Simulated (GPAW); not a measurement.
# Y2COS MXene monolayer: work function by functional and basis

Wanted: work functions and dipole of Y2COS MXene monolayer, with the cost of each level.

Calculated with GPAW 26.7.0; GPAW, PAW setups; layer in a repeated cell with vacuum, relaxation of atoms and in-plane cell, in the first sound run; inputs show where later runs differ.

**1. Set-up**

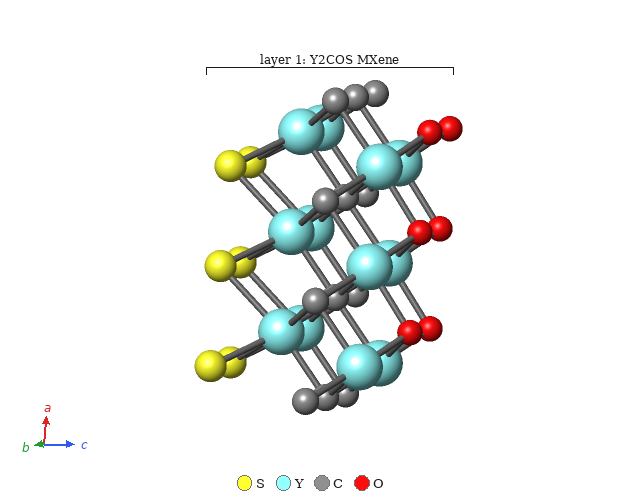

The cell as given, from the side, with the c axis across the page (sulfur yellow, yttrium teal, carbon grey, oxygen red). 3×2×1 cells are drawn. Some periodic images of atoms are drawn too.

The cell holds 5 atoms: 1 S, 2 Y, 1 C and 1 O. Cell: a = 3.478 Å, b = 3.478 Å, c = 23.897 Å, α = 90.0°, β = 90.0°, γ = 120.0°. Vacuum lies along c.

**2. Relaxation**

Forces are removed first; all later runs use this geometry.

The input, run.py:

```python
import json
import numpy as np
from ase import Atoms
from ase.filters import FrechetCellFilter
from ase.optimize import BFGS
from gpaw import GPAW, PW

slab = Atoms(
    ['S', 'Y', 'C', 'Y', 'O'],
    positions=[
        [-0.00000, 2.00789, 9.00000],
        [1.73888, 1.00394, 10.89367],
        [0.00000, 0.00000, 12.26590],
        [-0.00000, 2.00789, 13.63814],
        [1.73888, 1.00394, 14.89722]],
    cell=[[3.47776, 0.0, 0.0], [-1.73888, 3.01183, 0.0], [0.0, 0.0, 23.8972]],
    pbc=[True, True, True])

slab.calc = GPAW(mode=PW(600), xc='PBE', kpts={'size': (9, 9, 1), 'gamma': True},
                 occupations={'name': 'fermi-dirac', 'width': 0.05}, nbands='160%',
                 convergence={'density': 1e-05}, maxiter=200,
                 symmetry={'tolerance': 1e-3}, txt='slab.txt')
result = {}
# The in-plane cell is free; stress needs a cell that repeats along all three vectors
path = []
opt = BFGS(FrechetCellFilter(slab, mask=[1, 1, 0, 0, 0, 1]), maxstep=0.2)
opt.attach(lambda: path.append((slab.get_potential_energy(), slab.positions.tolist(), slab.get_forces().tolist())))
result['relaxed'] = bool(opt.run(fmax=0.02, steps=45))
result['path'] = path
result['cell'] = slab.cell.tolist()
print('in-plane lattice', slab.cell.cellpar().round(4)[[0, 1, 5]])
energy = slab.get_potential_energy()
fermi = slab.calc.get_fermi_level()
v = slab.calc.get_electrostatic_potential().mean((0, 1)) - fermi
n = slab.calc.get_pseudo_density().mean((0, 1))
L = slab.cell[2, 2]
z = np.arange(len(v)) * L / len(v)
low, high = slab.positions[:, 2].min(), slab.positions[:, 2].max()
below, above = np.interp([low - 6.8, high + 6.8], z, v)
slopes = [np.interp(x, z, np.gradient(v, z)) for x in (low - 6.8, high + 6.8)]
eps = np.array([[slab.calc.get_eigenvalues(k, s) for k in range(len(slab.calc.get_ibz_k_points()))]
                for s in range(slab.calc.get_number_of_spins())]) - fermi
top, bottom = eps[eps < 0].max(), eps[eps > 0].min()
dipole = slab.get_dipole_moment()[2]
print(f'energy {energy:.4f} eV, Fermi level {fermi:.4f} eV, dipole {dipole:.5f} e A')
print(f'potential 6.8 A off the faces, from the Fermi level: lower {below:.4f} eV, upper {above:.4f} eV')
print(f'slope of the potential there: lower {slopes[0]:.5f}, upper {slopes[1]:.5f} eV/A')
print(f'nearest levels on the mesh: {top:.4f} and {bottom:.4f} eV')
print('magnetic moment', round(slab.get_magnetic_moment(), 3))
result.update(energy=energy, fermi=fermi, dipole=dipole, below=below, above=above, slopes=slopes, edges=[top, bottom],
              z=z.tolist(), v=v.tolist(), n=n.tolist(), positions=slab.positions.tolist(),
              forces=slab.get_forces(apply_constraint=False).tolist(), moments=slab.get_magnetic_moments().tolist())
json.dump(result, open('result.json', 'w'))
```

Run with:

```
> OMP_NUM_THREADS=1 OPENBLAS_NUM_THREADS=1 python run.py
```

What it wrote:

```text
Step          Energy          fmax
BFGS:    0      -32.374872        5.483989
BFGS:    1      -32.964055        4.415714
BFGS:    2      -33.860908        1.177619
BFGS:    3      -33.942989        0.652983
BFGS:    4      -33.959609        0.580371
BFGS:    5      -34.035772        0.241009
BFGS:    6      -34.045082        0.218307
BFGS:    7      -34.048497        0.166185
BFGS:    8      -34.052271        0.160742
BFGS:    9      -34.057905        0.190487
BFGS:   10      -34.062166        0.146943
BFGS:   11      -34.063638        0.111125
BFGS:   12      -34.063844        0.074002
BFGS:   13      -34.063978        0.046725
BFGS:   14      -34.064204        0.035571
BFGS:   15      -34.064432        0.022864
BFGS:   16      -34.064568        0.017814
in-plane lattice [  3.6084   3.6084 120.    ]
energy -34.0463 eV, Fermi level -2.1239 eV, dipole 0.14287 e A
potential 6.8 A off the faces, from the Fermi level: lower 6.2396 eV, upper 5.7797 eV
slope of the potential there: lower 0.09601, upper 0.09598 eV/A
nearest levels on the mesh: -0.0025 and 0.1698 eV
magnetic moment 0.0
```

The job ended after 33 min (1 thread of Intel Xeon Platinum 8175M at 2.50GHz (Skylake/Cascade Lake), shared host; peak memory 0.67 GiB).

This step gave:

| Property | Result |
| --- | --- |
| dipole along the normal | 0.1429 e·Å |
| levels nearest the Fermi level on the mesh | -0.002504, 0.1698 eV from the Fermi level |

The electrostatic potential energy of an electron (without an applied field's), less the Fermi level, planar mean oscillates, so the rows of the table below give means over windows of 2.5 Å about each position, cut where the curve ends. Its maxima inside the range that stand out by 2 % of the span (Å: eV): 6.9: 6.65, 9.8: -2.78, 11.7: -3.03, 12.8: 0.341. Its minima: 9.1: -12.4, 10.8: -16.0, 12.1: -6.33, 14.0: -16.6.

Electrostatic potential energy of an electron (without an applied field's), less the Fermi level, planar mean against z; means over each step:

```csv
z (Å),"electrostatic potential energy of an electron (without an applied field's), less the Fermi level, planar mean (eV)"
0.0,6.07
2.5,6.25
5.0,6.49
7.5,5.31
10.0,-9.17
12.5,-4.22
15.0,-4.66
17.5,5.38
20.0,5.64
22.5,5.88
```

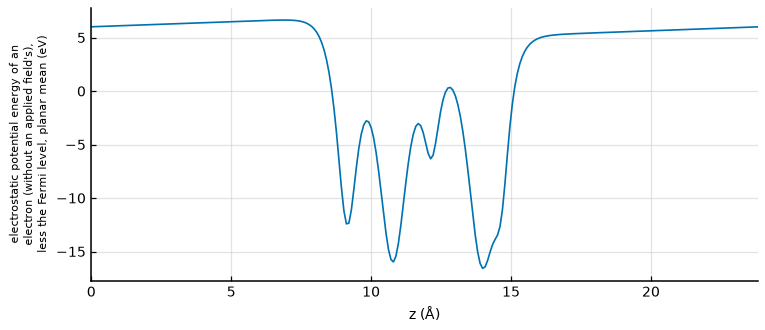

Electrostatic potential energy of an electron (without an applied field's), less the Fermi level, planar mean, plotted against z.

The pseudo valence density, planar mean by z:

```csv
z (Å),"pseudo valence density, planar mean (e/Å³)"
5,4.3e-6
6,1.0e-4
7,0.00256
8,0.0621
9,0.320
10,0.343
11,0.706
12,0.350
13,0.206
14,0.931
15,0.456
16,0.0166
17,7.4e-4
18,3.8e-5
```

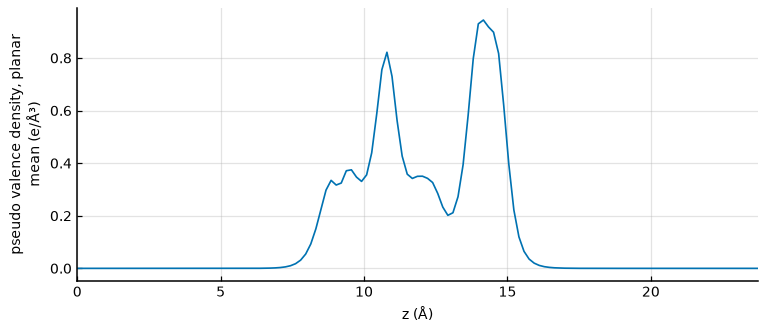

Pseudo valence density, planar mean against z.

The relaxation lowered the energy of the cell by 1.70 eV (energies extrapolated to zero smearing; the optimiser's log prints free energies). The largest force left on a free atom is 0.018 eV/Å.

**3. The slab's potential**

With the geometry fixed, the planar mean of the potential gives the vacuum level on each side.

This step: GPAW, PAW setups; slab in vacuum (GPAW 26.7.0).

The cell differs from the one that the last finished run ended in (c 23.897 → 23.508 Å).

Changes to run.py since step 2:

```diff
@@ -3,4 +3,2 @@
 from ase import Atoms
-from ase.filters import FrechetCellFilter
-from ase.optimize import BFGS
 from gpaw import GPAW, PW
@@ -10,23 +8,16 @@
     positions=[
-        [-0.00000, 2.00789, 9.00000],
-        [1.73888, 1.00394, 10.89367],
-        [0.00000, 0.00000, 12.26590],
-        [-0.00000, 2.00789, 13.63814],
-        [1.73888, 1.00394, 14.89722]],
-    cell=[[3.47776, 0.0, 0.0], [-1.73888, 3.01183, 0.0], [0.0, 0.0, 23.8972]],
-    pbc=[True, True, True])
+        [0.00000, 2.08332, 9.00000],
+        [1.80420, 1.04165, 10.63945],
+        [0.00000, -0.00000, 12.01951],
+        [0.00000, 2.08332, 13.82402],
+        [1.80420, 1.04165, 14.50796]],
+    cell=[[3.6084, -0.0, 0.0], [-1.8042, 3.12497, 0.0], [0.0, 0.0, 23.508]],
+    pbc=[True, True, False])
 
-slab.calc = GPAW(mode=PW(600), xc='PBE', kpts={'size': (9, 9, 1), 'gamma': True},
+slab.calc = GPAW(mode=PW(500), xc='PBE', kpts={'size': (9, 9, 1), 'gamma': True},
                  occupations={'name': 'fermi-dirac', 'width': 0.05}, nbands='160%',
                  convergence={'density': 1e-05}, maxiter=200,
+                 poissonsolver={'dipolelayer': 'xy'},
                  symmetry={'tolerance': 1e-3}, txt='slab.txt')
 result = {}
-# The in-plane cell is free; stress needs a cell that repeats along all three vectors
-path = []
-opt = BFGS(FrechetCellFilter(slab, mask=[1, 1, 0, 0, 0, 1]), maxstep=0.2)
-opt.attach(lambda: path.append((slab.get_potential_energy(), slab.positions.tolist(), slab.get_forces().tolist())))
-result['relaxed'] = bool(opt.run(fmax=0.02, steps=45))
-result['path'] = path
-result['cell'] = slab.cell.tolist()
-print('in-plane lattice', slab.cell.cellpar().round(4)[[0, 1, 5]])
 energy = slab.get_potential_energy()
```

What it wrote:

```text
energy -33.6837 eV, Fermi level -2.0433 eV, dipole 0.10154 e A
potential 6.8 A off the faces, from the Fermi level: lower 6.8049 eV, upper 5.1750 eV
slope of the potential there: lower -0.00019, upper 0.00045 eV/A
nearest levels on the mesh: -0.0029 and 0.1720 eV
magnetic moment 0.0
```

Elapsed: 87 s, on 1 thread; peak memory 0.28 GiB.

This step gave:

```
dipole along the normal                    : 0.1015 e·Å
levels nearest the Fermi level on the mesh : -0.002887, 0.1720 eV from the Fermi level
upper work function                        : 5.175 eV
lower work function                        : 6.805 eV
```

The electrostatic potential energy of an electron (without an applied field's), less the Fermi level, planar mean oscillates, so the rows of the table below give means over windows of 2 Å about each position, cut where the curve ends. Its maxima inside the range that stand out by 2 % of the span (Å: eV): 1.7: 6.80, 9.7: -2.78, 11.6: -3.04, 12.7: 0.336. Its minima: 9.0: -12.5, 10.6: -16.0, 12.0: -6.25, 13.8: -16.5.

Electrostatic potential energy of an electron (without an applied field's), less the Fermi level, planar mean against z; means over each step:

```csv
z (Å),"electrostatic potential energy of an electron (without an applied field's), less the Fermi level, planar mean (eV)"
0,6.65
2,6.80
4,6.80
6,6.79
8,2.01
10,-9.22
12,-3.54
14,-10.3
16,4.43
18,5.17
20,5.17
22,5.18
```

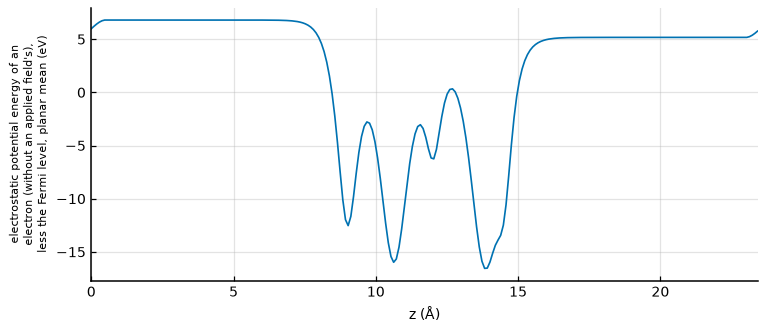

Electrostatic potential energy of an electron (without an applied field's), less the Fermi level, planar mean, plotted against z.

Table of pseudo valence density, planar mean by z:

```csv
z (Å),"pseudo valence density, planar mean (e/Å³)"
4,0
6,1.5e-4
8,0.0946
10,0.378
12,0.346
14,0.941
16,0.0105
18,2.8e-5
```

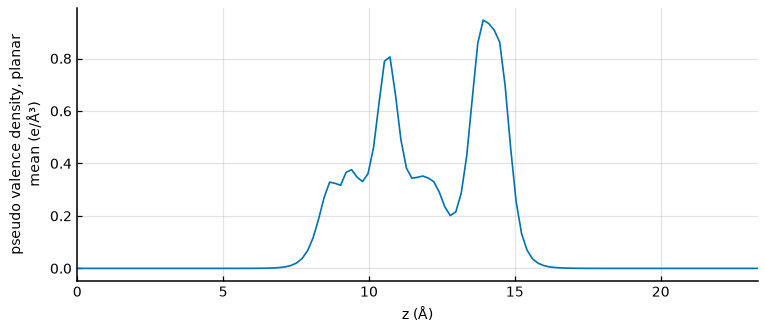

Pseudo valence density, planar mean against z.

Force by atom:

```csv
atom,x (eV/Å),y (eV/Å),z (eV/Å),size
S1,0.0000,0.0000,0.0213,0.0213
Y2,0.0000,0.0000,0.0000,0.0000
C3,0.0000,0.0000,0.0194,0.0194
Y4,0.0000,0.0000,-0.0529,0.0529
O5,0.0000,0.0000,-0.0376,0.0376
```

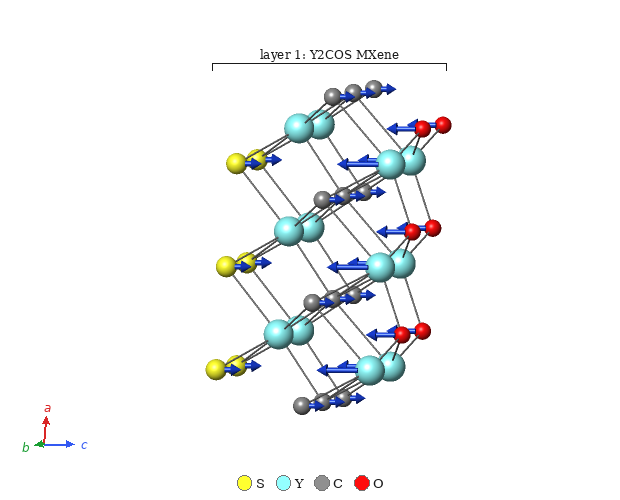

Force as arrows, the longest 0.0529 eV/Å. 3×2×1 cells are drawn. Some periodic images of atoms are drawn too.

The potential is flat to 4.5e-4 eV/Å where it is read, so the vacuum is wide enough.

**4. Self-consistent run: xc = "vdW-DF2"**

The same geometry under vdW-DF2, to see how far the functional moves the levels against the vacuum (the van der Waals functionals take revPBE setups).

Changes to run.py since step 3:

```diff
@@ -16,3 +16,3 @@
 
-slab.calc = GPAW(mode=PW(500), xc='PBE', kpts={'size': (9, 9, 1), 'gamma': True},
+slab.calc = GPAW(mode=PW(500), xc='vdW-DF2', kpts={'size': (9, 9, 1), 'gamma': True},
                  occupations={'name': 'fermi-dirac', 'width': 0.05}, nbands='160%',
```

What it wrote:

```text
energy -232.6746 eV, Fermi level -2.3139 eV, dipole 0.09587 e A
potential 6.8 A off the faces, from the Fermi level: lower 7.1799 eV, upper 5.6410 eV
slope of the potential there: lower -0.00019, upper 0.00044 eV/A
nearest levels on the mesh: -0.0025 and 0.1526 eV
magnetic moment 0.0
```

Wall time 2.2 min (1 thread); peak memory 0.53 GiB.

Numbers from this step:

| Property | Result |
| --- | --- |
| dipole along the normal | 0.09587 e·Å |
| levels nearest the Fermi level on the mesh | -0.002528, 0.1526 eV from the Fermi level |
| upper work function | 5.641 eV |
| lower work function | 7.180 eV |

The electrostatic potential energy of an electron (without an applied field's), less the Fermi level, planar mean oscillates, so the rows of the table below give means over windows of 2.5 Å about each position, cut where the curve ends. Its maxima inside the range that stand out by 2 % of the span (Å: eV): 1.7: 7.18, 9.7: -2.88, 11.6: -3.11, 12.7: 0.220. Its minima: 9.0: -12.4, 10.6: -16.3, 12.0: -6.24, 13.8: -16.7.

The electrostatic potential energy of an electron (without an applied field's), less the Fermi level, planar mean by z; means over each step:

```csv
z (Å),"electrostatic potential energy of an electron (without an applied field's), less the Fermi level, planar mean (eV)"
0.0,7.06
2.5,7.18
5.0,7.18
7.5,4.99
10.0,-9.37
12.5,-4.79
15.0,-3.38
17.5,5.62
20.0,5.64
22.5,5.68
```

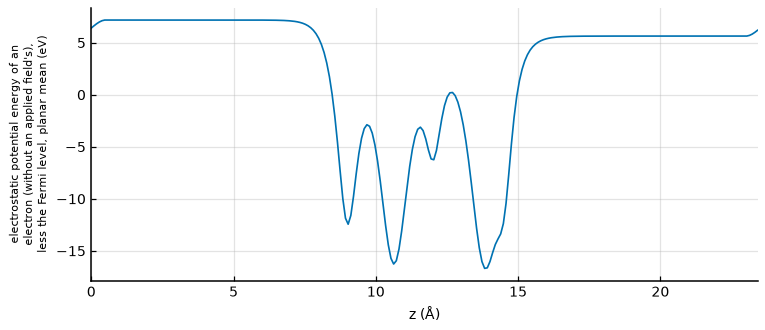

Electrostatic potential energy of an electron (without an applied field's), less the Fermi level, planar mean against z.

Pseudo valence density, planar mean against z:

```csv
z (Å),"pseudo valence density, planar mean (e/Å³)"
4,1.0e-6
6,1.9e-4
8,0.0945
10,0.376
12,0.350
14,0.938
16,0.0116
18,4.6e-5
```

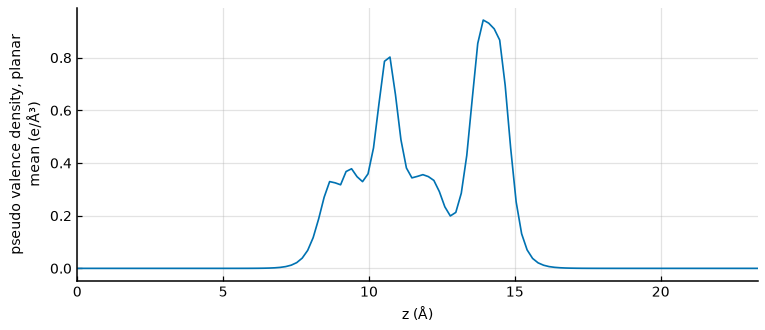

Pseudo valence density, planar mean against z.

Force by atom:

```csv
atom,x (eV/Å),y (eV/Å),z (eV/Å),size
S1,0.000,0.000,-0.478,0.478
Y2,0.000,0.000,-0.001,0.001
C3,0.000,0.000,0.085,0.085
Y4,0.000,0.000,0.130,0.130
O5,0.000,0.000,0.685,0.685
```

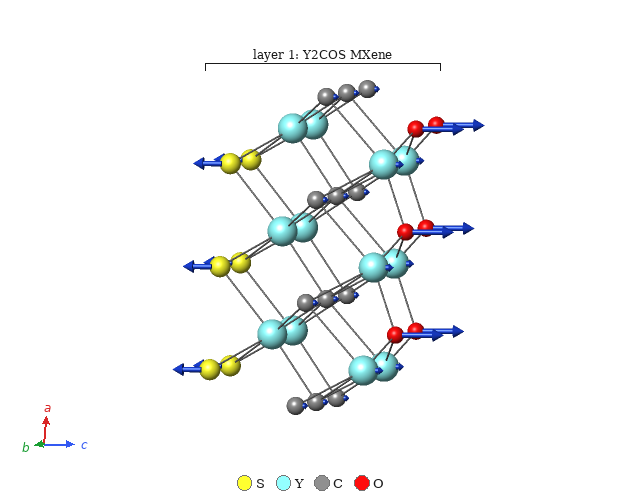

Force as arrows, the longest 0.685 eV/Å. 3×2×1 cells are drawn. Some periodic images of atoms are drawn too.

The upper face's work function is 5.641 eV, against 5.175 eV in the first plane-wave PBE run at this geometry.

**5. Self-consistent run: xc = "RPBE"**

The same geometry under RPBE, to see how far the functional moves the levels against the vacuum.

Changes to run.py since step 4:

```diff
@@ -16,3 +16,3 @@
 
-slab.calc = GPAW(mode=PW(500), xc='vdW-DF2', kpts={'size': (9, 9, 1), 'gamma': True},
+slab.calc = GPAW(mode=PW(500), xc='RPBE', kpts={'size': (9, 9, 1), 'gamma': True},
                  occupations={'name': 'fermi-dirac', 'width': 0.05}, nbands='160%',
```

What it wrote:

```text
energy -32.0091 eV, Fermi level -1.9316 eV, dipole 0.10664 e A
potential 6.8 A off the faces, from the Fermi level: lower 6.7338 eV, upper 5.0221 eV
slope of the potential there: lower -0.00019, upper 0.00045 eV/A
nearest levels on the mesh: -0.0028 and 0.1722 eV
magnetic moment 0.0
```

Wall time 97 s (1 thread); peak memory 0.29 GiB.

This step gave:

| Property | Result |
| --- | --- |
| dipole along the normal | 0.1066 e·Å |
| levels nearest the Fermi level on the mesh | -0.002789, 0.1722 eV from the Fermi level |
| upper work function | 5.022 eV |
| lower work function | 6.734 eV |

The upper face's work function is 5.022 eV, against 5.175 eV in the first plane-wave PBE run at this geometry.

**6. Self-consistent run: xc = "LDA"**

The same geometry under LDA, to see how far the functional moves the levels against the vacuum.

Changes to run.py since step 5:

```diff
@@ -16,3 +16,3 @@
 
-slab.calc = GPAW(mode=PW(500), xc='RPBE', kpts={'size': (9, 9, 1), 'gamma': True},
+slab.calc = GPAW(mode=PW(500), xc='LDA', kpts={'size': (9, 9, 1), 'gamma': True},
                  occupations={'name': 'fermi-dirac', 'width': 0.05}, nbands='160%',
```

What it wrote:

```text
energy -36.9530 eV, Fermi level -2.3091 eV, dipole 0.09102 e A
potential 6.8 A off the faces, from the Fermi level: lower 6.9831 eV, upper 5.5220 eV
slope of the potential there: lower -0.00020, upper 0.00044 eV/A
nearest levels on the mesh: -0.0029 and 0.1756 eV
magnetic moment 0.0
```

Wall time 90 s (1 thread); peak memory 0.28 GiB.

This step gave:

```
dipole along the normal                    : 0.09102 e·Å
levels nearest the Fermi level on the mesh : -0.002927, 0.1756 eV from the Fermi level
upper work function                        : 5.522 eV
lower work function                        : 6.983 eV
```

The electrostatic potential energy of an electron (without an applied field's), less the Fermi level, planar mean oscillates, so the rows of the table below give means over windows of 2.5 Å about each position, cut where the curve ends. Its maxima inside the range that stand out by 2 % of the span (Å: eV): 1.7: 6.98, 9.7: -2.54, 11.6: -2.77, 12.7: 0.635. Its minima: 9.0: -12.3, 10.6: -15.7, 12.0: -5.98, 13.8: -16.2.

Electrostatic potential energy of an electron (without an applied field's), less the Fermi level, planar mean against z; means over each step:

```csv
z (Å),"electrostatic potential energy of an electron (without an applied field's), less the Fermi level, planar mean (eV)"
0.0,6.87
2.5,6.98
5.0,6.98
7.5,4.87
10.0,-8.99
12.5,-4.39
15.0,-3.25
17.5,5.51
20.0,5.52
22.5,5.56
```

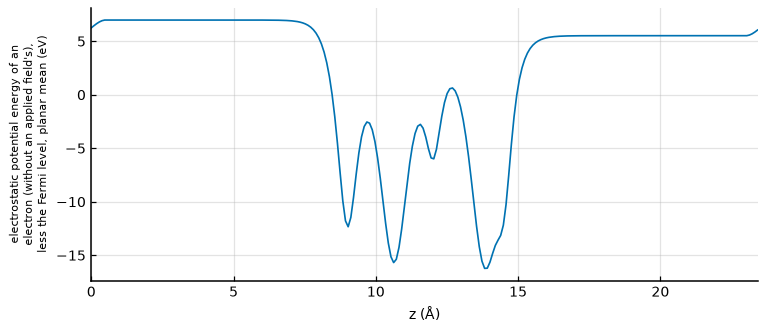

Electrostatic potential energy of an electron (without an applied field's), less the Fermi level, planar mean against z.

The upper face's work function is 5.522 eV, against 5.175 eV in the first plane-wave PBE run at this geometry.

[end of part 1 of 2]

[Logs are printed without paths, hosts, clocks, repeated set-up lines and the standing remarks that a program may print on its own settings, such as how far it seeks lower states.]

[Hosts, paths, dates, database ids (printed as entryN), source tags and the programs' standing remarks are cut or masked in the printed files.]
